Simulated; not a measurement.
# GaNH4O2: one change and its effect

System: GaNH4O2, SMILES [NH2][Ga]([OH])[OH].
Method of run 1: RKS PBE0-D4/def2-TZVPP.

The geometry comes from this level: PBE0-D4/def2-TZVP. Text and figures count atoms from 1; the logs count them from 0 in places.

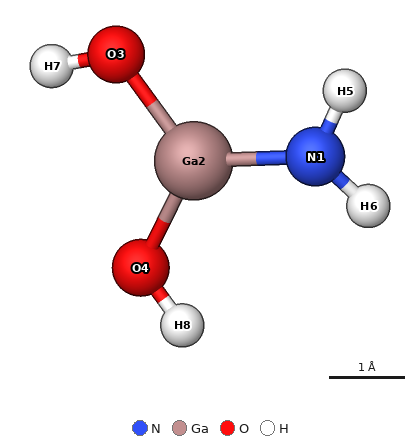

Fig. 1: The input geometry (ball-and-stick view, seen at a tilt; atoms are numbered from 1 in the order of the input). Sticks mark near contacts.

### Input file, run 1
```yaml
crystal:
  periodic: [false, false, false]
  atoms:
    - {symbol: N, position_ang: [-1.492066, 0.219922, 0.286236]}
    - {symbol: Ga, position_ang: [0.280486, 0.070762, -0.042347]}
    - {symbol: O, position_ang: [1.348157, 1.445865, 0.316194]}
    - {symbol: O, position_ang: [1.059791, -1.345644, -0.798250]}
    - {symbol: H, position_ang: [-1.827229, 0.968904, 0.869447]}
    - {symbol: H, position_ang: [-2.086122, -0.589037, 0.350796]}
    - {symbol: H, position_ang: [2.255159, 1.288083, 0.045752]}
    - {symbol: H, position_ang: [0.461824, -2.058854, -1.027828]}
basis:
  gaussian: {orbitals: def2-TZVPP}
hamiltonian: {xc: pbe0, dispersion: d4}
output: {orbitals: {seedname: orbitals}}
```

Hardware: 4 CPU threads, shared host.

### Output (run 1)
```
Functional definition: PBE0
  parameter a = 0.25
  parameter kappa = 0.804
  parameter beta = 0.06672455060314922
  exchange = (1 - a)*pbe_x(kappa = kappa, mu = beta*pi^2/3) + a*exact_x
  correlation = pbe_c(beta = beta)
1106 factors; their error is unknown
mean field evaluation 1: about -58003.2068 eV, gradient 9.8e1 eV
mean field evaluation 2: about -57975.2148 eV, gradient 1.5e2 eV
mean field evaluation 4: about -58018.8046 eV, gradient 8.9e0 eV
mean field evaluation 8: about -58019.1468 eV, gradient 2.5e-1 eV
mean field evaluation 16: about -58019.1468 eV, gradient 1.8e-5 eV
mean field -58019.14683572 eV, -2132.1643194223 hartree, gradient 1.8e-5 eV, S^2 0.000000; 0 other end points of the search recorded, 0 dependent functions left out
reference -58019.14686437 eV, -2132.1643204754 hartree; 29, 29 occupied and 168, 168 virtual orbitals, 1106 factors
Total energy: -58019.25740082 eV, -2132.1683826151 hartree
```

Run 2 used a changed input.

### The two runs side by side

```tsv
quantity	run 1	run 2
outcome	converged	converged
total energy (hartree)	−2132.168383	−2131.656160
HOMO (eV)	−7.58	−7.28
LUMO (eV)	−0.47	−0.17
basis functions	197	94
wall time (shared host)	1.7 s	0.95 s
```

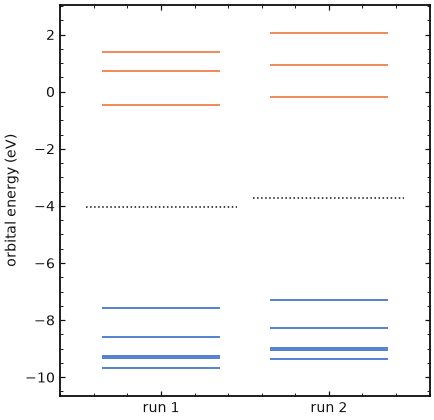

Fig. 2: The five highest filled and three lowest empty orbital energies of the two runs; the dotted lines part filled from empty levels. The HOMO–LUMO gap is 7.10 eV in run 1 and 7.11 eV in run 2.

What was changed in the input?

The change (lines with − go, lines with + come):
```diff
-  gaussian: {orbitals: def2-TZVPP}
+  gaussian: {orbitals: def2-SVP}
```

The total energy of run 2 is 321.4 kcal/mol higher, which measures the change of settings and not a stability. The HOMO goes from −7.58 to −7.28 eV. The LUMO goes from −0.47 to −0.17 eV. The basis functions go from 197 to 94.

### Output (run 2)
```
Functional definition: PBE0
  parameter a = 0.25
  parameter kappa = 0.804
  parameter beta = 0.06672455060314922
  exchange = (1 - a)*pbe_x(kappa = kappa, mu = beta*pi^2/3) + a*exact_x
  correlation = pbe_c(beta = beta)
929 factors; integrals over basis functions are off by at most 1.2e-3 eV
mean field evaluation 1: about -57991.8534 eV, gradient 8.6e1 eV
mean field evaluation 2: about -57972.4672 eV, gradient 1.3e2 eV
mean field evaluation 4: about -58005.0260 eV, gradient 5.8e0 eV
mean field evaluation 8: about -58005.2084 eV, gradient 3.4e-1 eV
mean field evaluation 16: about -58005.2085 eV, gradient 3.1e-5 eV
mean field -58005.20853930 eV, -2131.6520964767 hartree, gradient 3.1e-5 eV, S^2 0.000000; 0 other end points of the search recorded, 0 dependent functions left out
reference -58005.20856684 eV, -2131.6520974889 hartree; 29, 29 occupied and 65, 65 virtual orbitals, 929 factors
Total energy: -58005.31910330 eV, -2131.6561596287 hartree
```
